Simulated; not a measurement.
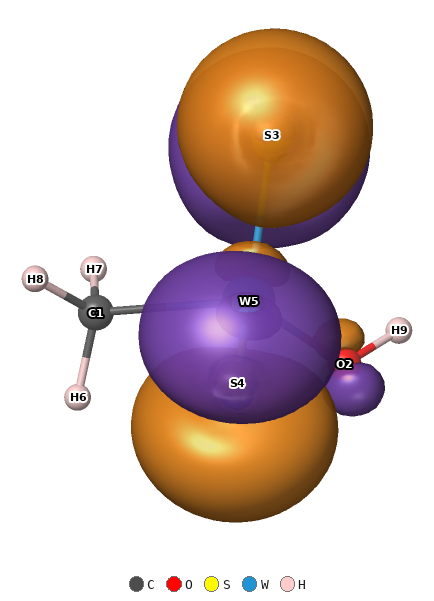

*CH4OS2W (SMILES [CH3][W]([OH])(=[S])=[S]). One frontier orbital at ±0.08 Å⁻³ᐟ² (orange and purple are the two phases), seen from one side.*

Geometry: PBE0-D4/def2-SVP; core potentials replace the inner electrons of W.

Theory: isolated molecule in a Gaussian basis; Kohn-Sham density functional theory, functional PBE0.

The calculation's input:

```
crystal:
  periodic: [false, false, false]
  atoms:
    - symbol: C
      position_ang: [-1.298926, -0.038101, 0.138851]
    - symbol: O
      position_ang: [1.663469, -0.695705, 1.191614]
    - symbol: S
      position_ang: [1.096491, -0.584321, -2.129224]
    - symbol: S
      position_ang: [1.058254, 2.304914, -0.146780]
    - symbol: W
      position_ang: [0.757345, 0.196572, -0.179496]
    - symbol: H
      position_ang: [-1.549782, 0.367114, 1.133908]
    - symbol: H
      position_ang: [-1.551744, -1.111149, 0.098881]
    - symbol: H
      position_ang: [-1.891494, 0.495172, -0.620183]
    - symbol: H
      position_ang: [2.202242, -1.494036, 1.135108]
basis:
  gaussian:
    orbitals: def2-TZVPD
hamiltonian:
  xc: {name: PBE0}
output:
  forces: true
  orbitals: {seedname: orbitals}
```

Launched as:

```sh
dft run input.yaml --threads 2 --pin off --max-ram 5220MiB --events-out events.jsonl --progress --plain --runs-dir runs
```

### Which orbital is it: HOMO or LUMO?

The HOMO, at −7.19 eV. By Hirshfeld shares it lies mainly on S4 (about 50 %), S3 (about 40 %) and W5 (about 10 %); largely a combination of lone pairs on S4 and S3.

Run time: the run behind this (9 atoms in its input) needed 17 s of wall time on 2 threads of Arm Neoverse V1. The host was shared with other jobs. The program was a development build.
